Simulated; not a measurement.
# C on a two-dimensional sheet of ZnO of the honeycomb type: a line through a two-coordinate scan, part 4 of 4

How does the energy of C on a two-dimensional sheet of ZnO of the honeycomb type (2 atoms of substrate and one adsorbate in a 1 × 1 cell) vary with height of C3 above the plane of Zn1, at position of C3 along the first surface vector, from above Zn1 = 0.55 Å?

DFT PBE+D3(BJ), scalar-relativistic, plane waves, PAW.

## (9) The run at (0.55 Å, 3.73 Å)

Input file input.yaml:

```yaml
crystal:
  lattice:
    - [3.2718507662, 0.0, 0.0]
    - [-1.6359253831, 2.8335058809, 0.0]
    - [0.0, 0.0, 17.0]
  atoms:
    - { symbol: Zn, position: [0.3333333333, 0.6666666667, 0.2352941176] }
    - { symbol: O, position: [0.6666666667, 0.3333333333, 0.2352941176] }
    - { symbol: C, position: [0.5, 0.6666666667, 0.4547058824], spin: 2.0 }
basis:
  ecutwfc: 420
kpoints:
  mp_grid: { grid: [9, 9, 1] }
hamiltonian:
  xc: pbe
  pseudopotentials: { kind: paw, paw: { folder: soft_1 } }
  dispersion: d3bj
scf:
  occupations: { method: gaussian, width: 0.05 }
output:
  forces: true
  eigenvalues: true
  populations: true
magnetization:
  spin_polarized: true
efield:
  axis: 3
  dipole_correction: true
  ramp_width: 0.04
```

On the command line:

```bash
> dft run input.yaml --threads 1 --pin off --max-ram 3072MiB --backend cpu --events-out ev --progress --plain --runs-dir out
```

Output:

```text
Warning: RAYON_NUM_THREADS=1 ignored (pool sized by the plan → 1); use --threads N
Engine: dft, aarch64-unknown-linux-gnu
Pseudopotentials: kind: paw
Pseudopotential: Zn, paw, valence charge 12, recommended cutoff 420 eV (normal), <dir>
Pseudopotential: O, paw, valence charge 6, recommended cutoff 420 eV (normal), <dir>
Pseudopotential: C, paw, valence charge 4, recommended cutoff 420 eV (normal), <dir>
Functional definition: PBE
  parameter kappa = 0.804
  parameter beta = 0.06672455060314922
  exchange = pbe_x(kappa = kappa, mu = beta*pi^2/3)
  correlation = pbe_c(beta = beta)
Crystal: 3 atoms, lattice volume = 157.604 Å³
Basis set: ecut = 420 eV, 3153 PW (Γ), exchange–correlation on 48×48×240 points (8 copies of the dense FFT grid, shifted against one another)
Bands: 16, of which v1, the nominal top of the filled ones, is band 11 counted from 1 (10 counted from 0)
Symmetry: 1 space group operations
k-points: 41 of 81 (time reversal used)
Non-local potential: Zn, projectors of the file, l = 0: 2, l = 1: 2, l = 2: 3, l = 3: 1
Non-local potential: O, projectors of the file, l = 0: 2, l = 1: 2, l = 2: 1
Non-local potential: C, projectors of the file, l = 0: 2, l = 1: 2, l = 2: 1
PAW form: soft (Blöchl's): semilocal exchange-correlation on the pseudo side does not see the compensation charge
PAW one-centre angular grid: Zn, 590 points (default); XC on 64 Gauss nodes
PAW one-centre angular grid: O, 110 points (default); XC on 64 Gauss nodes
PAW one-centre angular grid: C, 110 points (default); XC on 64 Gauss nodes
Starting moments: Σ|m| = 2 μB on 1 of 3 sites
Initial wavefunctions: pseudopotential atomic-orbital guess
Functional: x = pbe(κ = 0.804, μ = 0.2195149727645171), c = pbe(β = 0.06672455060314922)
SCF iter   1: F=—  HF=-4132.365234 eV  |F-HF|=—  |Δ(HF+E_count)|=         —  Δρ=3.50e-2 (↑3.50e-2 ↓3.24e-2)  dr2=7.76e0  dr2_m=6.32e-2  M=2.000 μB ∫|m|=2.000 μB  β_m=0.30  ethr=3.10e-3  p=-0.000 e·Å  D=-1.14e-5 V/Å  ΔV_dip=0.00 eV  dr2_dipole=1.33e-3  V_vac-E_F(+/−)=6.13/6.13 eV  ⟨swp⟩=6.0  Hψ=7825  notcnv=0
efield: sawtooth ramp at fractional position 0.8250 (placed from the atoms, in the widest stretch of the axis that holds none; the zero of the levels goes with the place), width 0.0400; the density the first Hamiltonian is built on has a dipole p = -0.000 e·Å; the dipole correction subtracts the counter field D = -1.14e-5 V/Å, which shifts the + side's vacuum level by +0.00 eV against the − side's; the planar-averaged density in the ramp window peaks in size at 6.0e-6 e/Å³
preconditioner: auto → none  [insulator: Δε(μ)=0.077 eV  Ē_g=10.392 eV  σ=0.050 eV  W_gap=0.58  n_scr=10 (ndim 8)  ℏωp=13.9 eV  f_vac=0.568  D(μ)=0.73/eV (n_scr^D=4)  ε∞_Penn≈2.8]
SCF iter   2: F=—  HF=-4130.422086 eV  |F-HF|=—  |Δ(HF+E_count)|=    1.94e0  Δρ=1.47e-2 (↑1.47e-2 ↓1.15e-2)  dr2=1.25e0  dr2_m=3.40e-2  M=2.198 μB ∫|m|=2.198 μB  β_m=1.00  ethr=3.10e-3  p=0.014 e·Å  D=1.66e-2 V/Å  ΔV_dip=-0.28 eV  dr2_dipole=3.42e-1  V_vac-E_F(+/−)=5.92/6.20 eV  ⟨swp⟩=3.3  Hψ=3552  notcnv=0  defer=63  κ⁻¹=1.0e0(r=1)
SCF iter   3: F=—  HF=-4130.524670 eV  |F-HF|=—  |Δ(HF+E_count)|=   1.03e-1  Δρ=1.08e-2 (↑1.08e-2 ↓7.47e-3)  dr2=7.33e-1  dr2_m=2.41e-2  M=1.975 μB ∫|m|=1.976 μB  β_m=0.30  ethr=3.10e-3  p=-0.166 e·Å  D=-1.91e-1 V/Å  ΔV_dip=3.25 eV  dr2_dipole=1.58e-1  V_vac-E_F(+/−)=6.50/3.26 eV  ⟨swp⟩=3.5  Hψ=2774  notcnv=0  defer=59  κ⁻¹=1.4e-1(r=2)
SCF iter   4: F=—  HF=-4130.383769 eV  |F-HF|=—  |Δ(HF+E_count)|=   1.41e-1  Δρ=7.52e-3 (↑7.52e-3 ↓5.16e-3)  dr2=2.33e-1  dr2_m=9.40e-3  M=2.000 μB ∫|m|=2.001 μB  β_m=1.00  ethr=3.10e-3  p=-0.095 e·Å  D=-1.09e-1 V/Å  ΔV_dip=1.86 eV  dr2_dipole=3.12e-2  V_vac-E_F(+/−)=6.36/4.50 eV  ⟨swp⟩=2.0  Hψ=2005  notcnv=0  defer=48  κ⁻¹=1.4e-3(r=3)
SCF iter   5: F=—  HF=-4130.397698 eV  |F-HF|=—  |Δ(HF+E_count)|=   1.39e-2  Δρ=9.16e-3 (↑9.16e-3 ↓6.45e-3)  dr2=1.09e0  dr2_m=1.89e-2  M=2.192 μB ∫|m|=2.195 μB  β_m=1.00  ethr=1.06e-3  p=-0.012 e·Å  D=-1.42e-2 V/Å  ΔV_dip=0.24 eV  dr2_dipole=3.18e-1  V_vac-E_F(+/−)=5.91/5.67 eV  ⟨swp⟩=3.1  Hψ=3108  notcnv=0  defer=62  κ⁻¹=7.1e-4(r=4)
SCF iter   6: F=—  HF=-4130.340244 eV  |F-HF|=—  |Δ(HF+E_count)|=   5.75e-2  Δρ=3.21e-3 (↑3.21e-3 ↓1.91e-3)  dr2=6.87e-2  dr2_m=5.76e-3  M=2.000 μB ∫|m|=2.003 μB  β_m=0.30  ethr=1.06e-3  p=-0.085 e·Å  D=-9.73e-2 V/Å  ΔV_dip=1.65 eV  dr2_dipole=1.94e-2  V_vac-E_F(+/−)=6.38/4.73 eV  ⟨swp⟩=2.5  Hψ=2346  notcnv=0  defer=64  κ⁻¹=8.2e-5(r=5)
SCF iter   7: F=—  HF=-4130.337884 eV  |F-HF|=—  |Δ(HF+E_count)|=   2.36e-3  Δρ=2.61e-3 (↑2.61e-3 ↓1.58e-3)  dr2=5.92e-2  dr2_m=2.97e-3  M=2.000 μB ∫|m|=2.003 μB  β_m=0.30  ethr=3.12e-4  p=-0.078 e·Å  D=-8.98e-2 V/Å  ΔV_dip=1.53 eV  dr2_dipole=1.66e-2  V_vac-E_F(+/−)=6.37/4.84 eV  ⟨swp⟩=1.1  Hψ=1979  notcnv=0  defer=57  κ⁻¹=2.7e-6(r=6)
SCF iter   8: F=—  HF=-4130.327860 eV  |F-HF|=—  |Δ(HF+E_count)|=   1.00e-2  Δρ=1.94e-3 (↑1.94e-3 ↓1.21e-3)  dr2=3.86e-2  dr2_m=1.39e-3  M=2.000 μB ∫|m|=2.003 μB  β_m=1.20  ethr=2.69e-4  p=-0.064 e·Å  D=-7.36e-2 V/Å  ΔV_dip=1.25 eV  dr2_dipole=1.09e-2  V_vac-E_F(+/−)=6.35/5.10 eV  ⟨swp⟩=2.2  Hψ=1418  notcnv=0  defer=57
Mixer restart at iter 8: flushing history
spin-set hold released at iteration 8 (site moments contracting): the magnetisation degrees of freedom join the quasi-Newton model from the next iteration; the mixer history was flushed
SCF iter   9: F=—  HF=-4130.362832 eV  |F-HF|=—  |Δ(HF+E_count)|=   3.50e-2  Δρ=8.38e-3 (↑8.38e-3 ↓5.27e-3)  dr2=9.65e-1  dr2_m=1.75e-2  M=2.185 μB ∫|m|=2.189 μB  β_m=1.20  ethr=1.76e-4  p=-0.023 e·Å  D=-2.62e-2 V/Å  ΔV_dip=0.45 eV  dr2_dipole=2.86e-1  V_vac-E_F(+/−)=5.94/5.50 eV  ⟨swp⟩=3.2  Hψ=2946  notcnv=0  defer=61  κ⁻¹=1.0e0(r=1)
density mixer auto → broyden: gapped, with few screened modes (density of states about μ 1.20 of a free-electron gas's, 10 screened modes)
SCF iter  10: F=—  HF=-4130.325207 eV  |F-HF|=—  |Δ(HF+E_count)|=   3.76e-2  Δρ=1.13e-3 (↑1.13e-3 ↓5.78e-4)  dr2=1.46e-2  dr2_m=2.51e-4  M=2.013 μB ∫|m|=2.016 μB  β_m=1.20  ethr=1.76e-4  p=-0.058 e·Å  D=-6.67e-2 V/Å  ΔV_dip=1.13 eV  dr2_dipole=4.03e-3  V_vac-E_F(+/−)=6.31/5.17 eV  ⟨swp⟩=2.6  Hψ=2313  notcnv=0  defer=59  κ⁻¹=4.2e-5(r=2)
SCF iter  11: F=—  HF=-4130.324515 eV  |F-HF|=—  |Δ(HF+E_count)|=   6.92e-4  Δρ=9.72e-4 (↑9.72e-4 ↓5.20e-4)  dr2=1.12e-2  dr2_m=1.83e-4  M=2.015 μB ∫|m|=2.018 μB  β_m=1.20  ethr=6.63e-5  p=-0.056 e·Å  D=-6.47e-2 V/Å  ΔV_dip=1.10 eV  dr2_dipole=3.09e-3  V_vac-E_F(+/−)=6.27/5.18 eV  ⟨swp⟩=1.0  Hψ=1661  notcnv=0  defer=57  κ⁻¹=2.4e-6(r=3)
SCF iter  12: F=—  HF=-4130.323274 eV  |F-HF|=—  |Δ(HF+E_count)|=   1.24e-3  Δρ=3.86e-4 (↑3.86e-4 ↓2.11e-4)  dr2=1.58e-3  dr2_m=1.70e-5  M=2.026 μB ∫|m|=2.029 μB  β_m=1.20  ethr=5.10e-5  p=-0.052 e·Å  D=-5.97e-2 V/Å  ΔV_dip=1.02 eV  dr2_dipole=4.03e-4  V_vac-E_F(+/−)=6.21/5.19 eV  ⟨swp⟩=1.0  Hψ=1250  notcnv=0  defer=57  κ⁻¹=2.1e-6(r=4)
SCF iter  13: F=—  HF=-4130.323559 eV  |F-HF|=—  |Δ(HF+E_count)|=   2.85e-4  Δρ=6.42e-4 (↑6.42e-4 ↓3.16e-4)  dr2=5.49e-3  dr2_m=9.47e-5  M=2.044 μB ∫|m|=2.048 μB  β_m=1.20  ethr=7.18e-6  p=-0.049 e·Å  D=-5.61e-2 V/Å  ΔV_dip=0.95 eV  dr2_dipole=1.62e-3  V_vac-E_F(+/−)=6.18/5.23 eV  ⟨swp⟩=1.1  Hψ=1305  notcnv=0  defer=57  κ⁻¹=1.6e-6(r=5)
SCF iter  14: F=—  HF=-4130.323238 eV  |F-HF|=—  |Δ(HF+E_count)|=   3.21e-4  Δρ=6.86e-5 (↑4.74e-5 ↓6.86e-5)  dr2=6.08e-5  dr2_m=1.91e-6  M=2.034 μB ∫|m|=2.037 μB  β_m=1.20  ethr=7.18e-6  p=-0.051 e·Å  D=-5.87e-2 V/Å  ΔV_dip=1.00 eV  dr2_dipole=1.73e-5  V_vac-E_F(+/−)=6.20/5.20 eV  ⟨swp⟩=1.0  Hψ=1721  notcnv=0  defer=57  κ⁻¹=1.6e-6(r=6)
SCF iter  15: F=—  HF=-4130.323216 eV  |F-HF|=—  |Δ(HF+E_count)|=   2.17e-5  Δρ=5.17e-5 (↑5.17e-5 ↓2.66e-5)  dr2=1.85e-5  dr2_m=5.57e-7  M=2.032 μB ∫|m|=2.036 μB  β_m=1.20  ethr=2.77e-7  p=-0.051 e·Å  D=-5.91e-2 V/Å  ΔV_dip=1.00 eV  dr2_dipole=5.43e-6  V_vac-E_F(+/−)=6.20/5.20 eV  ⟨swp⟩=1.0  Hψ=1428  notcnv=0  defer=57  κ⁻¹=3.5e-7(r=7)
SCF iter  16: F=—  HF=-4130.323217 eV  |F-HF|=—  |Δ(HF+E_count)|=   9.79e-7  Δρ=1.26e-5 (↑1.26e-5 ↓6.90e-6)  dr2=3.41e-7  dr2_m=2.58e-8  M=2.033 μB ∫|m|=2.037 μB  β_m=1.20  ethr=8.40e-8  p=-0.051 e·Å  D=-5.89e-2 V/Å  ΔV_dip=1.00 eV  dr2_dipole=6.36e-8  V_vac-E_F(+/−)=6.20/5.20 eV  ⟨swp⟩=1.0  Hψ=1251  notcnv=0  defer=57  κ⁻¹=4.8e-8(r=8)
SCF iter  17: F=—  HF=-4130.323219 eV  |F-HF|=—  |Δ(HF+E_count)|=   1.65e-6  Δρ=3.63e-5 (↑3.63e-5 ↓2.00e-5)  dr2=1.89e-5  dr2_m=3.22e-7  M=2.034 μB ∫|m|=2.038 μB  β_m=1.20  ethr=1.55e-9  p=-0.051 e·Å  D=-5.87e-2 V/Å  ΔV_dip=1.00 eV  dr2_dipole=5.53e-6  V_vac-E_F(+/−)=6.20/5.20 eV  ⟨swp⟩=2.1  Hψ=1879  notcnv=0  defer=57  κ⁻¹=1.1e-8(r=8)
SCF iter  18: F=—  HF=-4130.323218 eV  |F-HF|=—  |Δ(HF+E_count)|=   6.80e-7  Δρ=1.94e-5 (↑1.94e-5 ↓9.55e-6)  dr2=4.63e-6  dr2_m=7.61e-8  M=2.033 μB ∫|m|=2.037 μB  β_m=1.20  ethr=1.55e-9  p=-0.051 e·Å  D=-5.90e-2 V/Å  ΔV_dip=1.00 eV  dr2_dipole=1.32e-6  V_vac-E_F(+/−)=6.20/5.20 eV  ⟨swp⟩=2.0  Hψ=2035  notcnv=0  defer=57  κ⁻¹=1.5e-7(r=8)
SCF iter  19: F=—  HF=-4130.323218 eV  |F-HF|=—  |Δ(HF+E_count)|=   2.00e-7  Δρ=3.34e-6 (↑3.06e-6 ↓3.34e-6)  dr2=1.75e-7  dr2_m=6.44e-9  M=2.033 μB ∫|m|=2.037 μB  β_m=1.20  ethr=1.55e-9  p=-0.051 e·Å  D=-5.89e-2 V/Å  ΔV_dip=1.00 eV  dr2_dipole=5.00e-8  V_vac-E_F(+/−)=6.20/5.20 eV  ⟨swp⟩=1.4  Hψ=1298  notcnv=0  defer=57  κ⁻¹=1.2e-7(r=8)
SCF iter  20: F=-4130.323218 eV  HF=-4130.323218 eV  |F-HF|=7.09e-8  |Δ(HF+E_count)|=   1.50e-8  Δρ=3.01e-6 (↑3.01e-6 ↓3.53e-7)  dr2=6.43e-8  dr2_m=3.05e-9  M=2.033 μB ∫|m|=2.037 μB  ethr=4.55e-10  p=-0.051 e·Å  D=-5.89e-2 V/Å  ΔV_dip=1.00 eV  dr2_dipole=1.89e-8  V_vac-E_F(+/−)=6.20/5.20 eV  ⟨swp⟩=7.2  Hψ=5324  notcnv=0
SCF 1 converged in 20 iterations: F = -4130.323218 eV  dr2 = 6.43e-8
this state was not tested for a lower state beside it, because the mixer in use, unlike msr1, does not test its closes by its own steps (another_mixer; see scf.mixing.algorithm and scf.lower_state_search)
SCF converged after 20 iterations
Magnetization: 2.0332 μB (12.0166 up, 9.9834 down)
Absolute magnetization: 2.0371 μB (∫|ρ↑−ρ↓|, with the PAW one-centre terms)
Spin contamination: 0.0055 ħ² per cell (⟨S²⟩ above its minimum at these occupations)
Per-site moments (μB) at R_I (Å): [(0.0031763620388880662, 0.7792141171695787), (0.015249985037432998, 0.7792141171695787), (1.7685823841754686, 1.3496384410500768)]
Free energy (F): -4130.323218 eV
Harris-Foulkes:  -4130.323218 eV  (|F-HF|=7.09e-8)
Internal energy: -4130.321762 eV  (E = F + TS)
E sigma→0 (E₀):  -4130.322490 eV
Entropy (-TS):   -0.001455 eV (-0.485 meV/atom)
Fermi energy:    -3.031911 eV
Dipole field:    D = -0.058691 V/Å  (p = -0.051118 e·Å, saw-weighted, corrected)
Work function:   Φ+ = 6.2010 eV   Φ− = 5.2033 eV
Levels:          The Fermi level and band energies are counted from a zero that moves with the ramp; work functions are not
--- Per-component energies (eV) ---
  E_band       = -181.746019
  E_kinetic    = 383.106992
  E_local      = -10007.717813  (includes V_loc(G=0)·N_el)
  E_nonlocal   = 903.430331
  E_hartree    = 4601.372760
  E_xc         = -189.839548
  E_vxc        = -190.409770  (∫ρ·V_xc dr)
  E_paw        = -2160.296512  (= ΣΔE_a)
  E_vpaw       = -471.347301  (= ΣTr[D̂ρ^β])
  E_aug_tail   = 0.000519  (compensation charges beyond the density's cutoff)
  E_efield     = 0.001500  (sawtooth field / dipole correction)
  E_vefield    = -1.529416  (∫n·V_field dr)
  E_ewald      = 2339.887108
  E_disp       = -0.267099  (pairwise vdW)
  E_smearing   = -0.001455  (= −TS)
  E_closure    = -0.000000  (closes the sum)
  Σ components = -4130.323218   (vs F -4130.323218, Δ=0.00e0)
--- Forces (eV/Å), atoms counted from 1 ---
  atom   1  Zn     0.00412842     0.00043582     0.17988285
  atom   2  O      0.00412432    -0.00211261    -0.09715030
  atom   3  C     -0.00825295     0.00167685    -0.08274139
  max |Σ_I F_I| component: 8.84e-6 eV/Å
--- Band table (eV; the first three rows and the last of 82) ---
  k-point 0 ↑: bands = ["-20.5629", "-12.7926", "-9.2287", "-9.2287", "-7.8397", "-7.8106", "-7.8105", "-5.6000", "-4.1206", "-3.0329", "-3.0326", "-1.9965", "-1.9921", "-1.1435", "1.8055", "2.5508"]
  k-point 1 ↑: bands = ["-20.5061", "-12.6902", "-9.2505", "-9.1461", "-7.8999", "-7.8233", "-7.8153", "-5.3987", "-4.0615", "-3.6197", "-3.2420", "-2.3618", "-2.0662", "-0.5320", "1.9902", "2.7726"]
  k-point 2 ↑: bands = ["-20.3594", "-12.4107", "-9.2653", "-8.9158", "-8.0809", "-7.8273", "-7.7827", "-4.9175", "-4.7832", "-3.7825", "-3.7619", "-3.2235", "-2.2400", "0.5725", "2.4615", "3.4202"]
  k-point 40 ↓: bands = ["-20.0749", "-9.1334", "-9.0575", "-8.3763", "-8.2862", "-7.8632", "-7.6798", "-6.3389", "-4.9793", "-4.0584", "-2.3970", "-0.4406", "-0.3267", "2.6577", "3.4516", "5.3760"]
--- Löwdin populations: 3 sites ---
  site symbol       q [e]    m [muB]
     0     Zn     10.5284     0.0011
     1      O      7.2694     0.0160
     2      C      4.0287     2.0149
  spilling = 0.007885 (of n_electrons = 22.000000)
```

Run time: 31 s. Hardware: 1 thread of Arm Neoverse V2, shared host; peak memory 0.45 GiB.

Read from this run: work function 6.20 eV (top face), 5.20 eV (bottom face); dipole along +c -0.051 e·Å per cell.

## (10) The line in numbers

This closing draws on all 4 parts.

```
height of C3 above the plane of Zn1 (Å)  step  energy (eV)  slope (eV per Å)  magnetic moment (μB per cell)  dipole moment (e·Å)
                                   1.40     3         3.12             −15.2                           1.78               −0.149
                                   1.77     5         0.40              −2.6                           1.90               −0.119
                                   2.13     6         0.00              −0.2                           2.00               −0.087
                                   2.53     7        0.021               0.2                           2.00               −0.058
                                   3.03     8         0.11               0.2                           2.05               −0.051
                                   3.73     9         0.19               0.1                           2.03               −0.051
```

Energies count from the lowest point of the line. Slopes come from the forces (and the stress, where the cell changes), not from differences of energies.

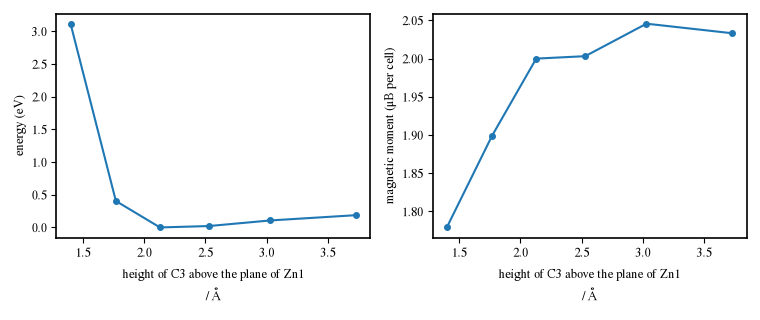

Energy and magnetic moment along the line.

```
                                                                              run                                                     outcome
step 4, run with xc rpbe, preconditioner resta, ecutwfc left out (against step 3)  converged; the largest force goes from 16.57 to 16.91 eV/Å
```

In words: The lowest point of the line is at 2.13 Å. The highest point computed, at 1.40 Å, lies 3.12 eV above the lowest. This is one cut through a surface in two coordinates; the map's lowest point lies off it. Between some neighbouring points the energy changes steeply, from close contacts of the rigid frames or a change of state; the map doesn't tell which. The host is rigid and the atom is kept to this plane, so wells and barriers of the map are not those of diffusion. The gap on the mesh closes on part of the grid. Where forces pass 15 eV/Å atoms stand far too close, the PAW spheres overlap strongly and those numbers are rough.
